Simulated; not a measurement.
**TbZr3H: a trial structure relaxed**

The task: take a trial cell of TbZr3H to zero force and stress.

Program: an electronic-structure code. Level of theory: DFT PBE, scalar-relativistic, plane waves, PAW; 4f electrons in the core of a trivalent norm-conserving potential. These are calculated values, not measurements.

2 further runs of the same task are left out: 1 that didn't finish, 1 set aside as unsound or not needed. Runs told in other sessions of the task aren't counted.

### Step 1. Starting point

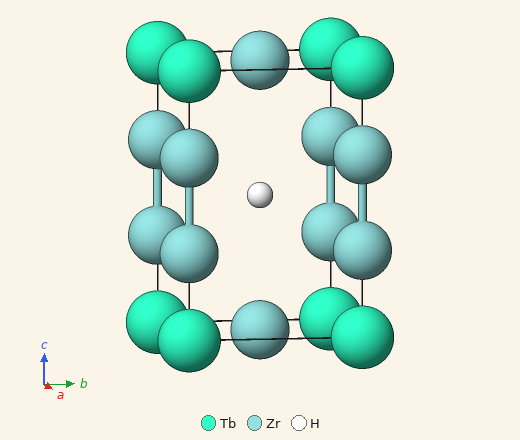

The starting structure, seen slightly off an axis (terbium teal, zirconium light teal, hydrogen white). Atoms on the faces are drawn again on the opposite ones.

As a file:

```cif
data_structure
_symmetry_space_group_name_H-M 'P4/mmm'
_symmetry_Int_Tables_number 123
_cell_length_a 4.0185
_cell_length_b 4.0185
_cell_length_c 6.1843
_cell_angle_alpha 90.000
_cell_angle_beta 90.000
_cell_angle_gamma 90.000
_cell_volume 99.87
loop_
_atom_site_label
_atom_site_type_symbol
_atom_site_symmetry_multiplicity
_atom_site_Wyckoff_symbol
_atom_site_fract_x
_atom_site_fract_y
_atom_site_fract_z
_atom_site_occupancy
Tb1 Tb 1 a 0.00000 0.00000 0.00000 1
Zr1 Zr 2 g 0.00000 0.00000 0.32293 1
Zr2 Zr 1 c 0.50000 0.50000 0.00000 1
H1 H 1 d 0.50000 0.50000 0.50000 1
```

The cell is invented: random cell by space group and Wyckoff sites (P4/mmm, No. 123). Its size is a rough estimate.

### Step 2. The guess as it stands, on a coarse mesh

input.yaml reads:

```yaml
crystal:
  lattice:
    - [4.01849379, 0.0, 0.0]
    - [0.0, 4.01849379, 0.0]
    - [0.0, 0.0, 6.18432329]
  atoms:
    - { symbol: Tb, position: [0.0, 0.0, 0.0] }
    - { symbol: Zr, position: [0.0, 0.0, 0.32293125] }
    - { symbol: Zr, position: [0.0, 0.0, 0.67706875] }
    - { symbol: Zr, position: [0.5, 0.5, 0.0] }
    - { symbol: H, position: [0.5, 0.5, 0.5] }
basis:
  ecutwfc: 690
kpoints:
  mp_grid: { grid: [4, 4, 4] }
hamiltonian:
  xc: pbe
  pseudopotentials:
    kind: paw
    paw: { Tb: "pseudopotentials/pbe/nc/lanthanide_3plus/Tb.nc.paw" }
scf:
  occupations: { method: gaussian, width: 0.1 }
  lower_state_search: "off"
output:
  forces: true
  stress: true
  eigenvalues: true
```

Run with:

```console
> dft run input.yaml --threads 1 --pin off --max-ram 2560MiB --backend cpu --events-out ev --progress --plain --runs-dir out
```

The log of the run, shortened:

```text
[...]
SCF converged after 10 iterations
Free energy (F): -13713.970286 eV
[...]
E sigma→0 (E₀):  -13713.962578 eV
Entropy (-TS):   -0.015417 eV (-3.083 meV/atom)
Fermi energy:    12.736716 eV
[...]
--- Forces (eV/Å), atoms counted from 1 ---
  atom   1  Tb     0.00000000     0.00000000     0.00000000
  atom   2  Zr     0.00000000     0.00000000     9.76408128
  atom   3  Zr     0.00000000     0.00000000    -9.76408128
  atom   4  Zr     0.00000000    -0.00000000     0.00000000
  atom   5  H      0.00000000    -0.00000000     0.00000000
[...]
--- Stress (GPa, compression-positive) ---
       -2.900785       0.000000       0.000000
        0.000000      -2.900785       0.000000
        0.000000       0.000000     113.608020
  P = ⅓ Tr σ = 35.9355 GPa (359.355 kbar)
--- Band table (eV; the first three rows and the last of 18) ---
[...]
```

It took 8.5 s on 1 thread of Arm Neoverse V1, shared host; peak memory 0.41 GiB.

The probe gives pressure 35.9 GPa, largest force 9.76 eV/Å, gap on this mesh none (metal). A cheap, loose relaxation comes first.

[end of part 1 of 3]
